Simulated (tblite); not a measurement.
# C3H5B2F3Si: geometry relaxation (part 1 of 2)

- system: C3H5B2F3Si
- method: GFN2-xTB geometry optimisation, gas phase (tblite 0.8.0)

It belongs to a series of runs on one base structure; here: H on B replaced by ethynyl.

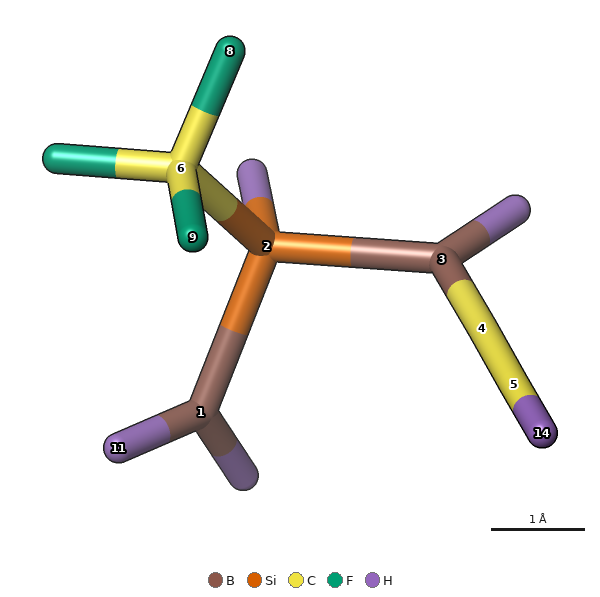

The structure as given in the input (stick view, seen at a tilt; atoms are numbered from 1 in the order of the input).

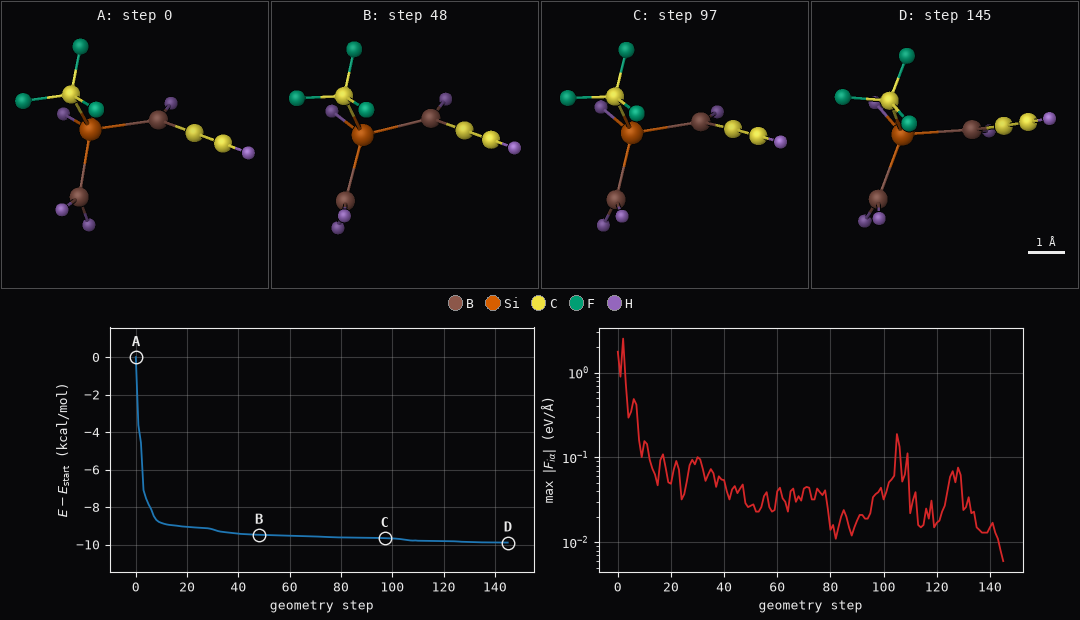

Frames of the relaxation (ball-and-stick view, seen at a tilt) above the curves, on which the letters mark them (steps are counted from 0).

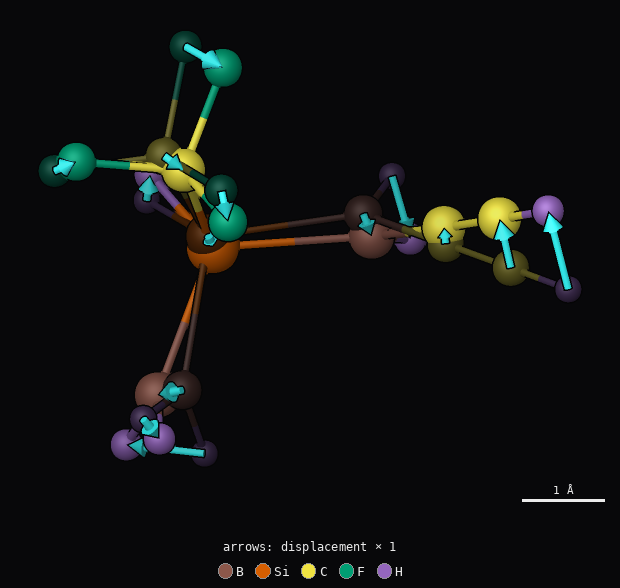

Start (faint) and end (solid) with the displacements as teal arrows, at true length (ball-and-stick view, seen at a tilt). The two geometries are laid on each other by the best rigid fit. H14 moves most after the best rigid fit: 1.03 Å. By element the largest moves are H 1.03 Å, C 0.64 Å, F 0.62 Å, B 0.39 Å, Si 0.20 Å. Among the contacts that change: Si2–C6 1.876 → 1.976 Å, C6–F8 1.388 → 1.352 Å, B3–C4 1.515 → 1.487 Å, Si2–B3 1.951 → 1.977 Å. Among the angles that change: C6–Si2–H12 109.2° → 98.0°, B1–Si2–H12 109.7° → 116.5°, B1–Si2–B3 108.7° → 115.1°. After 145 geometry steps the energy has fallen by 9.89 kcal/mol. The largest force component goes from 1.8 to 0.006 eV/Å. (Atoms are counted from 1 in the order of the input.)

The input and output of the run follow.

Input:
```
{"job": {"kind": "relax", "xc": "GFN2-xTB", "basis": "xTB"}, "charge": 0, "multiplicity": 1}
B     -0.569500    -1.479100    -1.398500
Si    -0.753300     0.321400    -0.685300
B      1.023600     1.107200    -0.504400
C      2.064700     0.466500     0.390100
C      2.888400    -0.057000     1.119400
C     -1.584700     0.251800     0.994900
F     -2.841100    -0.290100     0.860100
F     -1.678900     1.536200     1.513300
F     -0.826200    -0.530000     1.860100
H     -0.075600    -1.642700    -2.446900
H     -0.972600    -2.403500    -0.779000
H     -1.563900     1.129000    -1.589100
H      1.271300     2.097900    -1.092500
H      3.617100    -0.507900     1.735700
```

The first line tells a small driver script what to run in tblite; the rest is the geometry in Å.

Launched with:
```bash
OMP_NUM_THREADS=1 python <driver script> task.json out
```

Log:
```
step      E/eV     max force
  0    -741.14293    2.198
  1    -741.30028    1.175
  2    -741.34082    3.619
  3    -741.45049    0.776
  4    -741.46978    0.345
  5    -741.48369    0.391
  6    -741.49478    0.533
  7    -741.51048    0.449
  8    -741.51948    0.240
  9    -741.52403    0.151
 10    -741.52639    0.165
 11    -741.52836    0.155
 12    -741.52988    0.107
 13    -741.53091    0.076
 14    -741.53153    0.068
 15    -741.53208    0.054
 16    -741.53281    0.095
 17    -741.53372    0.113
 18    -741.53452    0.081
 19    -741.53503    0.056
 20    -741.53540    0.055
 21    -741.53581    0.075
 22    -741.53634    0.094
 23    -741.53685    0.079
 24    -741.53719    0.044
 25    -741.53744    0.040
 26    -741.53771    0.056
 27    -741.53811    0.085
 28    -741.53874    0.108
 29    -741.53974    0.119
 30    -741.54130    0.114
 31    -741.54329    0.106
 32    -741.54517    0.086
 33    -741.54643    0.071
 34    -741.54726    0.075
 35    -741.54796    0.088
 36    -741.54862    0.084
 37    -741.54934    0.057
 38    -741.55013    0.064
 39    -741.55063    0.072
 40    -741.55144    0.074
 41    -741.55186    0.055
 42    -741.55219    0.041
 43    -741.55252    0.057
 44    -741.55294    0.066
 45    -741.55333    0.053
 46    -741.55356    0.046
 47    -741.55368    0.050
 48    -741.55385    0.031
 49    -741.55410    0.027
 50    -741.55432    0.030
 51    -741.55459    0.033
 52    -741.55477    0.029
 53    -741.55489    0.028
 54    -741.55498    0.028
 55    -741.55511    0.037
 56    -741.55528    0.044
 57    -741.55544    0.031
 58    -741.55555    0.033
 59    -741.55566    0.033
 60    -741.55584    0.042
 61    -741.55605    0.048
 62    -741.55625    0.034
 63    -741.55639    0.031
 64    -741.55651    0.026
 65    -741.55665    0.043
 66    -741.55680    0.046
 67    -741.55697    0.032
 68    -741.55714    0.037
 69    -741.55735    0.034
 70    -741.55762    0.056
 71    -741.55797    0.061
 72    -741.55830    0.046
 73    -741.55856    0.040
 74    -741.55879    0.039
 75    -741.55904    0.046
 76    -741.55930    0.045
 77    -741.55951    0.039
 78    -741.55970    0.046
 79    -741.55987    0.029
 80    -741.56001    0.018
 81    -741.56006    0.017
 82    -741.56010    0.015
 83    -741.56014    0.016
 84    -741.56022    0.021
 85    -741.56037    0.025
 86    -741.56053    0.022
 87    -741.56060    0.019
 88    -741.56064    0.015
 89    -741.56069    0.016
 90    -741.56076    0.019
 91    -741.56085    0.024
 92    -741.56092    0.027
 93    -741.56098    0.026
 94    -741.56105    0.022
 95    -741.56117    0.026
 96    -741.56137    0.038
 97    -741.56161    0.040
 98    -741.56183    0.053
 99    -741.56203    0.047
100    -741.56223    0.038
101    -741.56253    0.041
102    -741.56295    0.060
103    -741.56360    0.078
104    -741.56441    0.089
105    -741.56520    0.250
106    -741.56604    0.160
107    -741.56691    0.057
108    -741.56728    0.076
109    -741.56698    0.145
110    -741.56757    0.025
111    -741.56768    0.036
112    -741.56786    0.045
113    -741.56799    0.019
114    -741.56809    0.017
115    -741.56817    0.018
116    -741.56826    0.030
117    -741.56835    0.024
118    -741.56844    0.039
119    -741.56852    0.017
120    -741.56857    0.018
121    -741.56862    0.023
122    -741.56868    0.023
123    -741.56874    0.028
124    -741.56887    0.042
125    -741.56912    0.063
126    -741.56951    0.077
127    -741.56997    0.064
128    -741.57017    0.089
129    -741.57027    0.088
130    -741.57054    0.029
131    -741.57067    0.029
132    -741.57094    0.042
133    -741.57114    0.032
134    -741.57128    0.035
135    -741.57135    0.018
136    -741.57139    0.019
137    -741.57143    0.018
138    -741.57148    0.017
139    -741.57154    0.017
140    -741.57161    0.021
141    -741.57169    0.017
142    -741.57175    0.013
143    -741.57179    0.013
144    -741.57181    0.011
145    -741.57182    0.009
```

Trajectory as extended XYZ (Å, eV, eV/Å), 16 of the 146 frames kept, from step=0 to step=145:
```
14
Properties=species:S:1:pos:R:3:forces:R:3 step=0 energy=-741.14293
B    -0.5695   -1.4791   -1.3985   -0.3280  -0.4570   0.1700
Si   -0.7533    0.3214   -0.6853    1.2520  -0.3770  -1.7670
B     1.0236    1.1072   -0.5044    0.7420   0.1670   0.6560
C     2.0647    0.4665    0.3901    0.2020  -0.0590   0.0820
C     2.8884   -0.0570    1.1194   -0.5840   0.3810  -0.5760
C    -1.5847    0.2518    0.9949   -0.3760   0.1730   0.8920
F    -2.8411   -0.2901    0.8601    0.9100   0.5450   0.9510
F    -1.6789    1.5362    1.5133   -0.3050  -1.5210   0.1600
F    -0.8262   -0.5300    1.8601   -1.2750   0.9280  -0.4700
H    -0.0756   -1.6427   -2.4469   -0.0350  -0.0760   0.1160
H    -0.9726   -2.4035   -0.7790    0.2580   0.1310  -0.2990
H    -1.5639    1.1290   -1.5891   -0.5140   0.3240   0.0590
H     1.2713    2.0979   -1.0925    0.1790  -0.2260   0.0810
H     3.6171   -0.5079    1.7357   -0.1270   0.0660  -0.0540
14
Properties=species:S:1:pos:R:3:forces:R:3 step=10 energy=-741.52639
B    -0.5930   -1.5390   -1.4373    0.0310   0.0750   0.0000
Si   -0.7040    0.3093   -0.7907    0.0610  -0.0060   0.0300
B     1.0702    1.1554   -0.4896   -0.0170  -0.0330  -0.0110
C     2.0817    0.5034    0.3928   -0.0830   0.0200  -0.0380
C     2.8884   -0.0458    1.1074    0.0270   0.0070   0.0450
C    -1.5955    0.2740    0.9826    0.0530  -0.0090  -0.1560
F    -2.8373   -0.2565    0.9463   -0.0090   0.0080  -0.0010
F    -1.7268    1.4837    1.5686    0.0100   0.0210  -0.0090
F    -0.8949   -0.4867    1.8568    0.0020  -0.0070   0.0290
H    -0.0798   -1.7356   -2.4725   -0.0790  -0.0540   0.0450
H    -0.9398   -2.4603   -0.8061    0.0370   0.0270  -0.0470
H    -1.6465    1.1807   -1.5414    0.0130  -0.0460   0.1130
H     1.3780    2.1262   -1.0727    0.0160  -0.0320   0.0520
H     3.5986   -0.5093    1.7338   -0.0610   0.0300  -0.0520
14
Properties=species:S:1:pos:R:3:forces:R:3 step=19 energy=-741.53503
B    -0.5845   -1.5416   -1.4440   -0.0280   0.0240  -0.0120
Si   -0.6871    0.3036   -0.7923   -0.0240  -0.0190  -0.0140
B     1.0692    1.1626   -0.4912   -0.0010  -0.0210  -0.0120
C     2.0623    0.4993    0.3976    0.0240   0.0510   0.0020
C     2.8783   -0.0335    1.1131    0.0090  -0.0320   0.0170
C    -1.5809    0.2693    0.9709    0.0200  -0.0110  -0.0330
F    -2.8280   -0.2491    0.9271    0.0050  -0.0030  -0.0050
F    -1.7106    1.4884    1.5405    0.0220  -0.0060   0.0080
F    -0.8983   -0.4873    1.8622   -0.0020   0.0050   0.0330
H    -0.1152   -1.7600   -2.4938   -0.0400  -0.0050   0.0210
H    -0.9238   -2.4569   -0.8010    0.0390   0.0090  -0.0110
H    -1.6651    1.1754   -1.4845   -0.0070  -0.0020  -0.0250
H     1.3960    2.1339   -1.0583   -0.0090   0.0080   0.0120
H     3.5870   -0.5046    1.7316   -0.0080   0.0020   0.0180
14
Properties=species:S:1:pos:R:3:forces:R:3 step=29 energy=-741.53974
B    -0.6030   -1.5445   -1.4594    0.0450  -0.0070   0.0160
Si   -0.6759    0.3015   -0.8025   -0.0730  -0.0830  -0.0450
B     1.0778    1.1630   -0.4921   -0.0750   0.0170  -0.0240
C     2.0699    0.5129    0.4045   -0.0090   0.0040  -0.0070
C     2.8661   -0.0322    1.1325    0.0180  -0.0120   0.0110
C    -1.5563    0.2637    0.9679    0.0000  -0.0010  -0.0460
F    -2.8081   -0.2433    0.9133   -0.0100   0.0200   0.0170
F    -1.6776    1.4922    1.5214    0.0050  -0.0490   0.0410
F    -0.8949   -0.4940    1.8739    0.0110   0.0520  -0.0190
H    -0.2003   -1.7749   -2.5342   -0.0540   0.0280   0.0160
H    -0.8689   -2.4614   -0.7838    0.0100   0.0300  -0.0130
H    -1.6741    1.1688   -1.4825    0.0660  -0.0240   0.0220
H     1.3794    2.1500   -1.0416    0.0390   0.0420  -0.0140
H     3.5652   -0.5023    1.7604    0.0260  -0.0170   0.0450
14
Properties=species:S:1:pos:R:3:forces:R:3 step=39 energy=-741.55063
B    -0.6205   -1.5698   -1.4827   -0.0190   0.0040   0.0170
Si   -0.6522    0.2718   -0.8281   -0.0550   0.0380  -0.0280
B     1.0818    1.1710   -0.4933   -0.0480   0.0110  -0.0140
C     2.0673    0.5292    0.4162   -0.0140  -0.0300   0.0110
C     2.8329   -0.0186    1.1750   -0.0200   0.0140   0.0190
C    -1.5179    0.2637    0.9523    0.0140   0.0030   0.0200
F    -2.7809   -0.2191    0.9205    0.0450   0.0030   0.0140
F    -1.6078    1.4901    1.5164    0.0050  -0.0250  -0.0280
F    -0.8493   -0.5017    1.8471   -0.0300   0.0020  -0.0350
H    -0.4690   -1.7903   -2.6211   -0.0010  -0.0010   0.0160
H    -0.7035   -2.4857   -0.7617    0.0250  -0.0070  -0.0130
H    -1.6356    1.1523   -1.5100    0.0200  -0.0090   0.0180
H     1.3576    2.1903   -0.9964    0.0250   0.0170  -0.0220
H     3.4963   -0.4837    1.8437    0.0530  -0.0210   0.0240
```

Timing: the GFN2-xTB geometry optimisation behind this (14 atoms in its input) needed 1.8 s (wall time) on one thread of Arm Neoverse N1, with a peak memory of 0.18 GiB. The host was shared, so the time is rough.
